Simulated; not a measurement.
The electronic bands computed for InAs wire along [111], 14 atoms a period, H-terminated.

Method: DFT PBE, plane waves, PAW; bands of a perfect wire; PAW set soft_1. Run with cutoff 420 eV, 1×1×8 k-mesh, Fermi-Dirac occupations, smearing width 0.05 eV, PAW set soft 1. The program's warnings: k point list ram cut and xc potential rough in thin density.

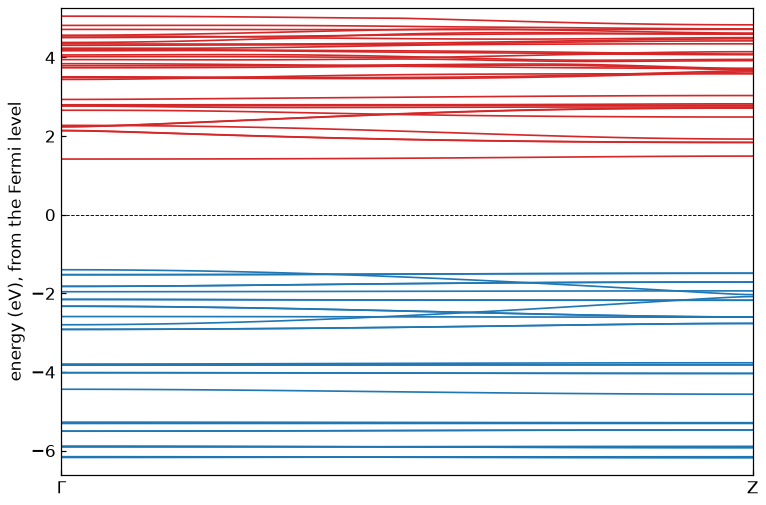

Electronic bands along the path; lines of filled and empty bands in two colours.

Describe the result.

The 214 valence electrons fill 107 bands exactly, which allows a gap. The path shows a direct gap of 2.82 eV (valence top at Γ, conduction bottom at Γ).

Cost of the run (SCF, bands and DOS, PBE, In7As7H18, 32 atoms, k-mesh 1×1×8, cutoff 420 eV): 9.9 min of wall time on 4 threads of Arm Neoverse V2, shared host.

[Hosts, paths, dates, database ids (printed as entryN), source tags and the programs' standing remarks are cut or masked in the printed files.]
